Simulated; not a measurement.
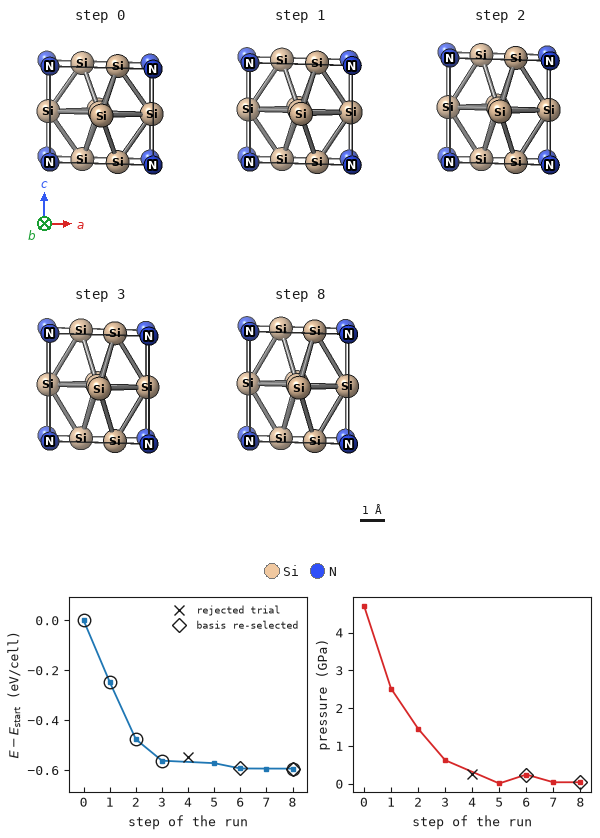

Frames of a relaxation of crystalline Si$_{5}$N (a generated structure, set up in P6/mmm) (coarse preliminary run), marked on the history of the run. A ball-and-stick model of the cell of the calculation, seen from a free direction.

The calculation used DFT PBE, scalar-relativistic, plane waves, PAW. Settings: plane-wave cutoff 420 eV; k-point mesh 6 × 6 × 4; occupations gaussian; smearing width 0.1 eV; collinear spin; cell and atoms relaxed; force threshold 0.04 eV/Å; at most 70 steps.

> Describe the path.

The atoms keep their places relative to the cell (all moves are under 0.005 Å). The drawn cell changes as follows: a = b 4.979 → 4.759 Å (−4.4 %), c 4.076 → 4.658 Å (+14.3 %); the volume changes by +4.4 %. Near-neighbour distances that change, for instance: Si–Si 2.494 → 2.704 Å, Si–Si 2.489 → 2.380 Å. Among the angles between lasting bonds that change: Si–Si–Si 109.6° → 118.9°, Si–Si–Si 146.5° → 150.6°. The space group stays P6/mmm (No. 191). The energy falls by 0.593 eV per cell of the calculation in 5 accepted moves (8 points after the start). All forces vanish by symmetry, so only the cell relaxes. Pressure: 4.71 GPa at the start and 0.04 GPa at the end. The line search rejected the trial step at point 4 of the run, counted from 0. The SCF was repeated twice at an unchanged geometry on a basis and grid sized afresh for the cell, which shifted the energy by 21.2 meV per cell of the calculation at most. Energy changes below include the shifts from bases selected anew. From step 0 to 1: volume +1.8 %, energy −0.247 eV per cell of the calculation. From step 1 to 2: volume +0.7 %, energy −0.229 eV per cell of the calculation. From step 2 to 3: volume +0.9 %, energy −85.7 meV per cell of the calculation. From step 3 to 8: volume +1.0 %, energy −31.8 meV per cell of the calculation.

```csv
step,"E − E(0), meV/atom","pressure, GPa","volume, Å³/atom",note
0,0.00,4.71,14.582,
1,-41.15,2.52,14.844,
2,-79.32,1.46,14.949,
3,-93.60,0.63,15.079,
4,-91.32,0.26,15.147,rejected
5,-95.25,0.01,15.188,
6,-98.79,0.25,15.188,"same geometry, new basis"
7,-98.87,0.04,15.227,
8,-98.90,0.04,15.227,"same geometry, new basis"
```

Limits of the set-up: the k-point mesh may be coarse for a cell with partly filled bands.

Run time: the PBE cell relaxation behind this (6 atoms in its input) took 67 s on one thread of Intel Xeon at 2.7 GHz, with a peak memory of 0.41 GiB. The command was `dft run input.yaml --threads 1 --pin off --max-ram 2560MiB --backend cpu --events-out ev --progress --plain --runs-dir out`. The host was shared, and the program was a development build.
